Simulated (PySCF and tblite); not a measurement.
## Run report: C4H5BO2S, NMR shielding calculation

System: C4H5BO2S (thiophene-3-boronic acid), SMILES OB(O)c1ccsc1.
Method: classical Langevin dynamics with tight binding, DFT properties averaged over frames, one trajectory a temperature from the lowest conformer (PySCF and tblite 2.14.0 and 0.8.0).

Some settings of this run were made unusual or wrong on purpose.

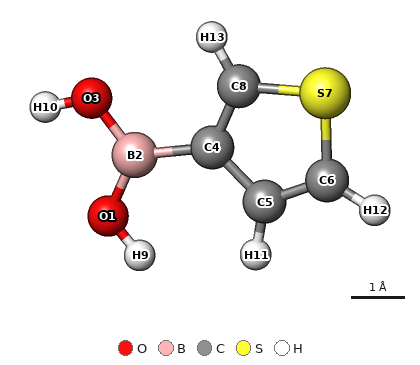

Fig. 1: The structure (ball-and-stick view, seen at a tilt; atoms are numbered from 1 in the order of the input).

The input
```
{"job": {"temperatures": [300], "dt": 1.5, "steps": 8000, "equilibration": 400, "friction": 0.005, "h_mass": 4.0, "jobs": [{"kind": "nmr", "xc": "PBE", "basis": "STO-3G", "pop": false}], "kind": "thermal"}, "charge": 0, "multiplicity": 1}
O      1.971545    -1.189693    -0.693595
B      1.486009    -0.067941    -0.091573
O      2.368480     0.880990     0.288426
C     -0.041515     0.175540     0.181588
C     -1.105997    -0.714070    -0.150894
C     -2.328023    -0.248369     0.201426
S     -2.234020     1.294927     0.954614
C     -0.528369     1.299117     0.785495
H      1.325514    -1.844235    -0.951363
H      3.278628     0.658785     0.087216
H     -0.963483    -1.665539    -0.635347
H     -3.284908    -0.712798     0.067440
H      0.038587     2.135232     1.141406
```

The first line tells a small driver script what to run in PySCF and tblite; the rest is the geometry in Å.

Run on 1 CPU thread, shared host.

Launched with:
```bash
OMP_NUM_THREADS=1 python <driver script> task.json out
```

The program's output
```
300 K: converged  <T> = 303 K  <V> = 10.33 +- 0.28 kcal/mol (harmonic 9.84)  hops [0, 0, 1]
  <sigma> by class: 270.05(3.45) 105.55(1.51) 123.72(1.24) 127.47(0.74) 119.76(1.33) 502.60(7.50) 116.72(1.95) 28.73(0.11) 26.50(0.25) 26.62(0.12) 26.68(0.16)
```

Outcome

| quantity | value |
| --- | --- |
| outcome | converged |
| wall time | 2 min |
| peak memory | 0.67 GiB |

What went wrong

Some settings of this run were drawn to be unusual or wrong. It converged; results that depend on the unusual settings are not reference values.

Hardware used: one thread of Arm Neoverse V1. The machine was shared with other jobs.
